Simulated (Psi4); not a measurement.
## Single-point calculation, with input and output: SO2F2

The run: single-point calculation of SO2F2, SMILES O=S(=O)(F)F. Method and program: wB97X-D/aug-cc-pVDZ, RKS (Psi4 1.11).

The geometry comes from this level: PBE0-D4/def2-TZVP.

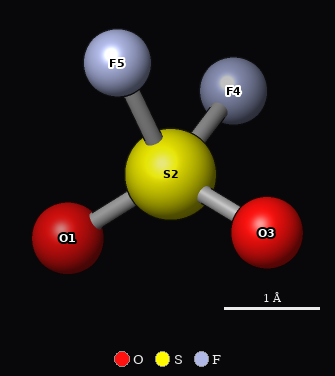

*The structure (ball-and-stick view, seen at a tilt; atoms are numbered from 1 in the order of the input).*

### Results in brief

| quantity | value |
| --- | --- |
| outcome | converged |
| total energy | −748.163953 hartree |
| dispersion energy | −0.000452 hartree |
| basis functions | 119 |
| HOMO | −12.76 eV |
| LUMO | 1.07 eV |
| dipole moment | 1.04 D |
| hardware | 1 thread of Intel Xeon (Granite Rapids), 12 GiB of memory available, shared host |
| wall time | 12 s |
| peak memory | 0.87 GiB |

### Notes

These settings are looser than, or depart from, a standard set-up, so the numbers are not reference values for this system.

### The input (job.dat)
```
memory 1600 MB

molecule system {
  0 1
  O     -0.388200    -0.151100     1.421700
  S      0.070900    -0.096900     0.095900
  O      1.129600    -0.862200    -0.418700
  F     -1.140900    -0.267600    -0.837400
  F      0.328600     1.377800    -0.261400
  symmetry c1
}

set puream true
set scf_type pk
set dft_radial_points 15
set dft_spherical_points 26

e_tot, wfn = energy("wb97x-d/aug-cc-pVDZ", return_wfn=True)
```

Command:
```bash
psi4 job.dat job.out -n 1
```

### The program's output
```
Psi4 1.11 release

   => Loading Basis Set <=

    Name: AUG-CC-PVDZ
    Role: ORBITAL
    Keyword: BASIS

   => WB97X-D: Empirical Dispersion <=

    Chai and Head-Gordon Dispersion Correction

        s6 =       1.000000

         ---------------------------------------------------------
                                   SCF
                              RKS Reference
                        1 Threads,   1525 MiB Core
         ---------------------------------------------------------

  ==> Geometry <==

    Molecular point group: c1
    Full point group: C1

    Geometry (in Angstrom), charge = 0, multiplicity = 1:

       Center              X                  Y                   Z               Mass
    ------------   -----------------  -----------------  -----------------  -----------------
         O           -0.375381542551    -0.168619705453     1.439024900076    15.994914619570
         S            0.083718457449    -0.114419705453     0.113224900076    31.972071174400
         O            1.142418457449    -0.879719705453    -0.401375099924    15.994914619570
         F           -1.128081542551    -0.285119705453    -0.820075099924    18.998403162730
         F            0.341418457449     1.360280294547    -0.244075099924    18.998403162730

  Running in c1 symmetry.

  Rotational constants: A =      0.17039  B =      0.16831  C =      0.16802 [cm^-1]
  Rotational constants: A =   5108.04209  B =   5045.89519  C =   5037.14986 [MHz]
  Nuclear repulsion =  291.836081150759412

  Charge       = 0
  Multiplicity = 1
  Electrons    = 50
  Nalpha       = 25
  Nbeta        = 25

  ==> Algorithm <==

  SCF Algorithm Type is PK.
  DIIS enabled.
  MOM disabled.
  Fractional occupation disabled.
  Guess Type is SAD.
  Energy threshold   = 1.00e-06
  Density threshold  = 1.00e-06
  Integral threshold = 1.00e-12

  ==> Primary Basis <==

  Basis Set: AUG-CC-PVDZ
    Blend: AUG-CC-PVDZ
    Number of shells: 47
    Number of basis functions: 119
    Number of Cartesian functions: 129
    Spherical Harmonics?: true
    Max angular momentum: 2

  ==> DFT Potential <==

   => LibXC <=

    Version 7.1.2

   => Composite Functional: WB97X-D <=

    wB97X-D Hyb-GGA Exchange-Correlation Functional

    Deriv               =              1
    GGA                 =           TRUE
    Meta                =          FALSE

    Exchange Hybrid     =           TRUE
    MP2 Hybrid          =          FALSE

   => Exchange-Correlation Functionals <=

    1.0000   wB97X-D range-separated functional

   => Exact (HF) Exchange <=

    0.7780            HF,LR [omega = 0.2000]
    0.2220               HF

   => LibXC Density Thresholds  <==

    XC_HYB_GGA_XC_WB97X_D:  1.00E-14

   => Molecular Quadrature <=

    Radial Scheme          =       TREUTLER
    Pruning Scheme         =           NONE
    Nuclear Scheme         =       TREUTLER

    Blocking Scheme        =         OCTREE
    BS radius alpha        =              1
    Pruning alpha          =              1
    Radial Points          =             15
    Spherical Points       =             26
    Total Points           =           1908
    Total Blocks           =             26
    Max Points             =            191
    Max Functions          =            119
    Weights Tolerance      =       1.00E-15

  ==> Integral Setup <==

  Using in-core PK algorithm.
   Calculation information:
      Number of atoms:                   5
      Number of AO shells:              47
      Number of primitives:            153
      Number of atomic orbitals:       129
      Number of basis functions:       119

      Integral cutoff                 1.00e-12
      Number of threads:                 1

  Performing in-core PK
  Using 76480110 doubles for integral storage.
  We computed 634887 shell quartets total.
  Whereas there are 636756 unique shell quartets.

  Computing range-separated integrals for PK
  We computed 634887 wK shell quartets total.
  Whereas there are 636756 wK unique shell quartets.

  ==> DiskJK: Disk-Based J/K Matrices <==

    J tasked:                  Yes
    K tasked:                  Yes
    wK tasked:                 Yes
    Omega:               2.000E-01
    Memory [MiB]:             1137
    Schwarz Cutoff:          1E-12

  Cached 100.0% of DFT collocation blocks in 0.007 [GiB].

  Minimum eigenvalue in the overlap matrix is 1.4944120935E-03.
  Reciprocal condition number of the overlap matrix is 2.0860429090E-04.
    Using symmetric orthogonalization.

  ==> Pre-Iterations <==

  SCF Guess: Superposition of Atomic Densities via on-the-fly atomic UHF (no occupation information).

   -------------------------
    Irrep   Nso     Nmo
   -------------------------
     A        119     119
   -------------------------
    Total     119     119
   -------------------------

  ==> Iterations <==

                        Total Energy        Delta E     RMS |[F,P]|

   @RKS iter SAD:  -748.63755275405583   -7.48638e+02   0.00000e+00
   @RKS iter   1:  -747.83769473867380    7.99858e-01   7.92580e-03 DIIS/ADIIS
   @RKS iter   2:  -747.61397519790523    2.23720e-01   1.05550e-02 DIIS/ADIIS
   @RKS iter   3:  -748.16052251689371   -5.46547e-01   8.73051e-04 DIIS/ADIIS
   @RKS iter   4:  -748.16332221290020   -2.79970e-03   3.71180e-04 DIIS/ADIIS
   @RKS iter   5:  -748.16394440007900   -6.22187e-04   3.47082e-05 DIIS
   @RKS iter   6:  -748.16395269862778   -8.29855e-06   9.58397e-06 DIIS
   @RKS iter   7:  -748.16395343847591   -7.39848e-07   1.71512e-06 DIIS
   @RKS iter   8:  -748.16395349519007   -5.67142e-08   3.62418e-07 DIIS
  Energy and wave function converged.

  ==> Post-Iterations <==

   Electrons on quadrature grid:
      Ntotal   =   50.0237469011 ; deviation = 2.375e-02

    Orbital Energies [Eh]
    ---------------------

    Doubly Occupied:

       1A    -89.403891     2A    -24.937377     3A    -24.937346
       4A    -19.339081     5A    -19.339072     6A     -8.394707
       7A     -6.347476     8A     -6.346920     9A     -6.343800
      10A     -1.488962    11A     -1.411650    12A     -1.284056
      13A     -1.217005    14A     -0.850467    15A     -0.763784
      16A     -0.690735    17A     -0.676322    18A     -0.624796
      19A     -0.619194    20A     -0.593643    21A     -0.576593
      22A     -0.534650    23A     -0.516398    24A     -0.473881
      25A     -0.468739

    Virtual:

      26A      0.039265    27A      0.085294    28A      0.089007
      29A      0.092688    30A      0.099277    31A      0.114953
      32A      0.153975    33A      0.200072    34A      0.205239
      35A      0.213588    36A      0.224377    37A      0.225468
      38A      0.246542    39A      0.270971    40A      0.282943
      41A      0.296783    42A      0.311723    43A      0.321020
      44A      0.326213    45A      0.338212    46A      0.370738
      47A      0.384047    48A      0.391748    49A      0.435217
      50A      0.450727    51A      0.499169    52A      0.502997
      53A      0.574180    54A      0.580102    55A      0.708192
      56A      0.723817    57A      0.780280    58A      0.791166
      59A      0.812779    60A      0.871128    61A      0.925691
      62A      0.956332    63A      0.965533    64A      1.024913
      65A      1.057472    66A      1.065655    67A      1.109343
      68A      1.144675    69A      1.146190    70A      1.162179
      71A      1.182499    72A      1.189628    73A      1.223731
      74A      1.252349    75A      1.293777    76A      1.336471
      77A      1.367546    78A      1.391370    79A      1.406421
      80A      1.408641    81A      1.426350    82A      1.479314
      83A      1.492776    84A      1.500141    85A      1.501150
      86A      1.589114    87A      1.710409    88A      1.734085
      89A      1.746026    90A      1.794876    91A      1.974691
      92A      1.981957    93A      2.036478    94A      2.100930
      95A      2.138379    96A      2.707311    97A      2.855471
      98A      3.088927    99A      3.123024   100A      3.276205
     101A      3.296137   102A      3.305798   103A      3.333748
     104A      3.358176   105A      3.382885   106A      3.400468
     107A      3.410942   108A      3.585412   109A      3.641294
     110A      4.444372   111A      4.475564   112A      4.517887
     113A      4.534871   114A      4.544027   115A      4.558842
     116A      4.621694   117A      4.626795   118A      4.663908
     119A      4.767715

    Final Occupation by Irrep:
              A
    DOCC [    25 ]
    NA   [    25 ]
    NB   [    25 ]

  @RKS Final Energy:  -748.16395349519007

   => Energetics <=

    Nuclear Repulsion Energy =            291.8360811507594121
    One-Electron Energy =               -1612.2191785001086828
    Two-Electron Energy =                 618.0667503024202460
    DFT Exchange-Correlation Energy =     -45.8471541608179436
    Empirical Dispersion Energy =          -0.0004522874431097
    VV10 Nonlocal Energy =                  0.0000000000000000
    Total Energy =                       -748.1639534951900714

Computation Completed

Properties will be evaluated at   0.000000,   0.000000,   0.000000 [a0]

Properties computed using the SCF density matrix

 Multipole Moments:

 ------------------------------------------------------------------------------------
     Multipole            Electronic (a.u.)      Nuclear  (a.u.)        Total (a.u.)
 ------------------------------------------------------------------------------------

 L = 1.  Multiply by 2.5417464519 to convert [e a0] to [Debye]
 Dipole X            :         -0.9356637            0.7479968           -0.1876669
 Dipole Y            :          1.2790326           -1.0223140            0.2567186
 Dipole Z            :         -1.2666353            1.0118444           -0.2547909
 Magnitude           :                                                    0.4074821

 ------------------------------------------------------------------------------------

	total time  =         11 seconds =       0.18 minutes

    Psi4 run time: 0:00:11.04
```

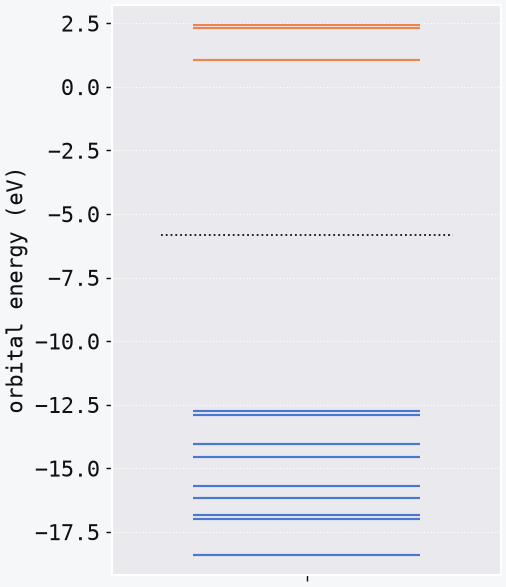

*Orbital energies near the frontier; the dotted line parts filled from empty levels, and levels within 0.02 eV of each other stand side by side.*

Highest filled −12.76 eV, lowest empty 1.07 eV, 13.83 eV apart.
